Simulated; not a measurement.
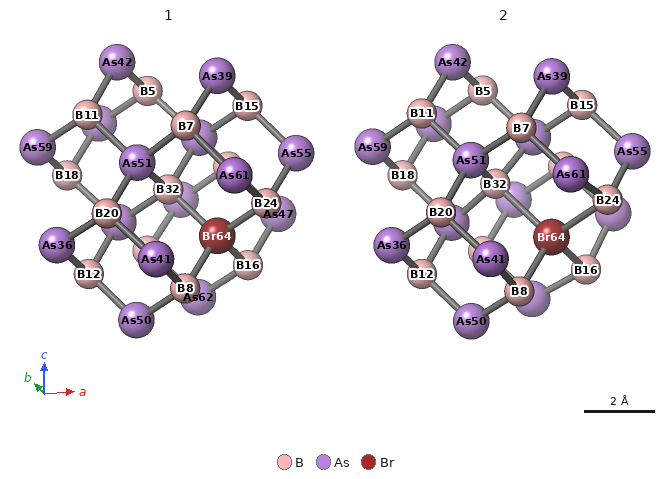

Two geometries of a defect cell of composition B$_{32}$As$_{31}$Br (cell charge +1), drawn at one scale. One is the start of a relaxation, the other its converged end. Style: ball-and-stick. Shown: the atoms within 4.2 Å of the atom that moves most (axes of the cell of the calculation (origin shifted)), slightly off an axis.

These are results of DFT, PBEsol, PAW, plane waves, not measurements. (plane-wave cutoff 420 eV; k-point mesh 1 × 1 × 1; mesh shifted by (0.25, 0.25, 0.25); collinear spin; atoms relaxed in a fixed cell; force threshold 0.03 eV/Å; at most 80 steps)

**Which of the two is the end point?**

Structure 2 is the relaxed one. The atoms of the start lie slightly off their symmetric places, so part of the fall in energy undoes that. The largest move is that of a B atom, 0.29 Å along [−3 2 2]. By element the largest moves are B 0.29 Å, As 0.10 Å, Br 0.04 Å. The lattice vectors keep their values. Some distances before and after: B–Br 2.035 → 2.335 Å, B–Br 2.090 → 2.343 Å, B–Br 2.105 → 2.181 Å, As–B 2.091 → 2.016 Å. Bond angles that change, for instance: B–As–B 110.4° → 102.2°, As–B–As 108.2° → 116.0°, As–B–Br 110.1° → 102.9°. After 5 accepted moves (6 points after the start) the energy has fallen by 1.674 eV per cell of the calculation. The largest force component goes from 1.9 to 0.011 eV/Å. The line search rejected the trial step at point 5 of the run.

Limits of the set-up: the cell is charged, on a uniform background, and energies carry no finite-size correction.

The PBEsol relaxation behind this (64 atoms in its input) took 6.1 s of wall time on one NVIDIA GB200 GPU, with 8 threads of Arm Neoverse V2. Command: `dft run in.yaml --threads 8 --pin off --max-ram 118750MiB --runs-dir r --events-out ev --progress --plain --backend cuda --devices 0, --max-vram 170GiB`. The host was shared, and the program was a development build.
